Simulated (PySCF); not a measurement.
**Energy and gradient calculation of C₂H₉BSi**

System: C₂H₉BSi.
Method: HF/def2-SVP, RHF (PySCF 2.14.0).

The geometry comes from this level: PBE0-D4/def2-TZVP. Figures and captions count atoms from 1; the log counts them from 0 in places.

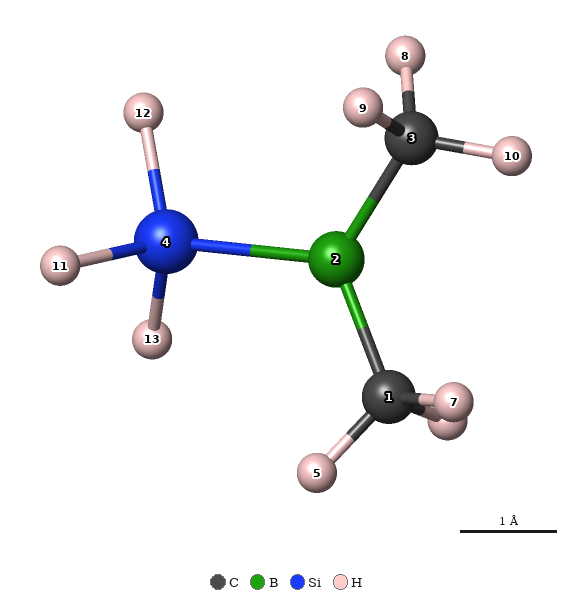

**Figure 1.** The structure (ball-and-stick view, seen at a tilt; atoms are numbered from 1 in the order of the input). Bond lengths as drawn: B–C 1.56 Å, B–Si 2.03 Å, C–H 1.09 to 1.10 Å and H–Si 1.49 to 1.50 Å.

### Summary

```tsv
quantity	value
outcome	converged
total energy	−394.417561 hartree
basis functions	105
largest force	0.640 eV/Å
HOMO	−10.53 eV
LUMO	2.41 eV
dipole moment	1.38 D
hardware	1 thread of Arm Neoverse V1, 24 GiB of memory available, shared host
wall time	9.9 s
peak memory	0.23 GiB
```

### Input file (job.py)
```python
from pyscf import gto

molecule = gto.M(
    atom=[
    ('C', (-0.035800, 1.487700, -0.699500)),
    ('B', (0.102500, 0.139100, 0.073900)),
    ('C', (1.138500, -0.012500, 1.231000)),
    ('Si', (-1.064600, -1.427100, -0.484900)),
    ('H', (-0.401900, 1.413200, -1.725700)),
    ('H', (-0.812900, 2.041300, -0.145800)),
    ('H', (0.860900, 2.113600, -0.669500)),
    ('H', (0.817500, -0.659500, 2.050800)),
    ('H', (2.001800, -0.527900, 0.778300)),
    ('H', (1.515800, 0.933400, 1.629800)),
    ('H', (-0.475500, -2.042000, -1.713900)),
    ('H', (-1.181600, -2.506300, 0.537400)),
    ('H', (-2.444300, -0.987800, -0.847000)),
],
    max_memory=1860,
    verbose=3,
    spin=0,
    basis='def2-svp',
)

myscf = molecule.RHF()
myscf.conv_tol = 1e-10
myscf.kernel()
if not myscf.converged:
    myscf = myscf.newton().run(myscf.mo_coeff, myscf.mo_occ)

e_tot = myscf.e_tot
print('E = %.10f Eh' % e_tot)
grad = myscf.nuc_grad_method().kernel()
myscf.analyze()
```

Command:
```bash
OMP_NUM_THREADS=1 python job.py
```

### Log
```
converged SCF energy = -394.417560912905
E = -394.4175609129 Eh
--------------- RHF gradients ---------------
         x                y                z
0 C     0.0021911302    -0.0114146402     0.0038834239
1 B     0.0025461370     0.0029258867     0.0001793771
2 C    -0.0096330050     0.0020340662    -0.0076031434
3 Si     0.0053622990     0.0074793959     0.0041370979
4 H    -0.0010802424     0.0001023209     0.0000142253
5 H    -0.0007497279     0.0004082077     0.0002401161
6 H     0.0003793396     0.0007942585     0.0009659478
7 H     0.0003096796    -0.0012619566    -0.0001972508
8 H     0.0004435308    -0.0008345736    -0.0000328008
9 H     0.0008216223     0.0007467860    -0.0003995520
10 H     0.0003966775    -0.0001723756    -0.0009630053
11 H    -0.0000932360    -0.0011054877     0.0005067542
12 H    -0.0008942047     0.0002981118    -0.0007311900
----------------------------------------------
**** MO energy ****
MO #1   energy= -68.7273188200261  occ= 2
MO #2   energy= -11.2083144020229  occ= 2
MO #3   energy= -11.2076997699662  occ= 2
MO #4   energy= -7.59867870523824  occ= 2
MO #5   energy= -6.10194506463     occ= 2
MO #6   energy= -4.21208603579301  occ= 2
MO #7   energy= -4.21193121232461  occ= 2
MO #8   energy= -4.21135975199917  occ= 2
MO #9   energy= -0.966422216638923 occ= 2
MO #10  energy= -0.92165002248437  occ= 2
MO #11  energy= -0.7189529505997   occ= 2
MO #12  energy= -0.604848290697033 occ= 2
MO #13  energy= -0.576255281489025 occ= 2
MO #14  energy= -0.563656968101863 occ= 2
MO #15  energy= -0.550657160662976 occ= 2
MO #16  energy= -0.533733158372988 occ= 2
MO #17  energy= -0.47589751939312  occ= 2
MO #18  energy= -0.467582098740772 occ= 2
MO #19  energy= -0.455542770579262 occ= 2
MO #20  energy= -0.386863925522841 occ= 2
MO #21  energy= 0.0884548449009386 occ= 0
MO #22  energy= 0.164011516505311  occ= 0
MO #23  energy= 0.182374641464496  occ= 0
MO #24  energy= 0.209123128968404  occ= 0
MO #25  energy= 0.212464637897302  occ= 0
MO #26  energy= 0.232282373974241  occ= 0
MO #27  energy= 0.24597525777755   occ= 0
MO #28  energy= 0.260202633800267  occ= 0
MO #29  energy= 0.268113105071149  occ= 0
MO #30  energy= 0.278936561364227  occ= 0
MO #31  energy= 0.289619287005688  occ= 0
MO #32  energy= 0.361115466128978  occ= 0
MO #33  energy= 0.367241151140229  occ= 0
MO #34  energy= 0.401748612804246  occ= 0
MO #35  energy= 0.484094421446579  occ= 0
MO #36  energy= 0.491768789028152  occ= 0
MO #37  energy= 0.510791467918944  occ= 0
MO #38  energy= 0.543556099935136  occ= 0
MO #39  energy= 0.554499155615599  occ= 0
MO #40  energy= 0.58589592409588   occ= 0
MO #41  energy= 0.623443383697572  occ= 0
MO #42  energy= 0.641206322766614  occ= 0
MO #43  energy= 0.705200384344272  occ= 0
MO #44  energy= 0.724419629407019  occ= 0
MO #45  energy= 0.734554216093164  occ= 0
MO #46  energy= 0.779038833408168  occ= 0
MO #47  energy= 0.7927502008624    occ= 0
MO #48  energy= 0.809913331170017  occ= 0
MO #49  energy= 0.821310558368174  occ= 0
MO #50  energy= 0.838245998954243  occ= 0
MO #51  energy= 0.856770686016984  occ= 0
MO #52  energy= 0.883509035869496  occ= 0
MO #53  energy= 0.893244230160601  occ= 0
MO #54  energy= 0.900498638138532  occ= 0
MO #55  energy= 0.921981741436563  occ= 0
MO #56  energy= 0.932409969603404  occ= 0
MO #57  energy= 0.949790680345393  occ= 0
MO #58  energy= 0.967018193703955  occ= 0
MO #59  energy= 1.03565589668939   occ= 0
MO #60  energy= 1.10321039459277   occ= 0
MO #61  energy= 1.15418233913466   occ= 0
MO #62  energy= 1.19764731785512   occ= 0
MO #63  energy= 1.22402662402371   occ= 0
MO #64  energy= 1.22588167536588   occ= 0
MO #65  energy= 1.33285071340801   occ= 0
MO #66  energy= 1.49283308396322   occ= 0
MO #67  energy= 1.5119415625132    occ= 0
MO #68  energy= 1.62283394565658   occ= 0
MO #69  energy= 1.64584422114763   occ= 0
MO #70  energy= 1.65370576412832   occ= 0
MO #71  energy= 1.74023076624743   occ= 0
MO #72  energy= 1.75680421219104   occ= 0
MO #73  energy= 1.78767833946969   occ= 0
MO #74  energy= 1.8021952579719    occ= 0
MO #75  energy= 1.81035351756052   occ= 0
MO #76  energy= 1.82192269505273   occ= 0
MO #77  energy= 1.87729516144157   occ= 0
MO #78  energy= 1.95771672992526   occ= 0
MO #79  energy= 2.01074645888037   occ= 0
MO #80  energy= 2.02617674198835   occ= 0
MO #81  energy= 2.06279455491445   occ= 0
MO #82  energy= 2.07525422331559   occ= 0
MO #83  energy= 2.08641137907736   occ= 0
MO #84  energy= 2.09550663618899   occ= 0
MO #85  energy= 2.19540706693506   occ= 0
MO #86  energy= 2.19948407756703   occ= 0
MO #87  energy= 2.29284939515117   occ= 0
MO #88  energy= 2.29901563011323   occ= 0
MO #89  energy= 2.32404538537176   occ= 0
MO #90  energy= 2.3586385263788    occ= 0
MO #91  energy= 2.45299012208453   occ= 0
MO #92  energy= 2.48775153892527   occ= 0
MO #93  energy= 2.49973384121002   occ= 0
MO #94  energy= 2.65959341402522   occ= 0
MO #95  energy= 2.68032386870229   occ= 0
MO #96  energy= 2.79125037572882   occ= 0
MO #97  energy= 2.80508754424214   occ= 0
MO #98  energy= 2.82329189389457   occ= 0
MO #99  energy= 2.86957993973955   occ= 0
MO #100 energy= 3.05434137589958   occ= 0
MO #101 energy= 3.08328969035287   occ= 0
MO #102 energy= 3.29202564482911   occ= 0
MO #103 energy= 3.3037241436299    occ= 0
MO #104 energy= 3.31471738831892   occ= 0
MO #105 energy= 3.3625567178211    occ= 0
 ** Mulliken atomic charges  **
charge of    0C =     -0.36592
charge of    1B =      0.13590
charge of    2C =     -0.36713
charge of    3Si =      0.45064
charge of    4H =      0.08563
charge of    5H =      0.10680
charge of    6H =      0.08462
charge of    7H =      0.08995
charge of    8H =      0.10568
charge of    9H =      0.08155
charge of   10H =     -0.13259
charge of   11H =     -0.13956
charge of   12H =     -0.13556
Dipole moment(X, Y, Z, Debye):  0.75746,  1.05997,  0.46647
```

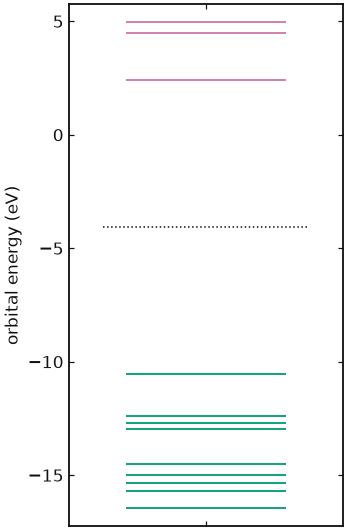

**Figure 2.** Orbital energies near the frontier; the dotted line parts filled from empty levels, and levels within 0.02 eV of each other stand side by side. Highest filled −10.53 eV, lowest empty 2.41 eV, 12.94 eV apart.
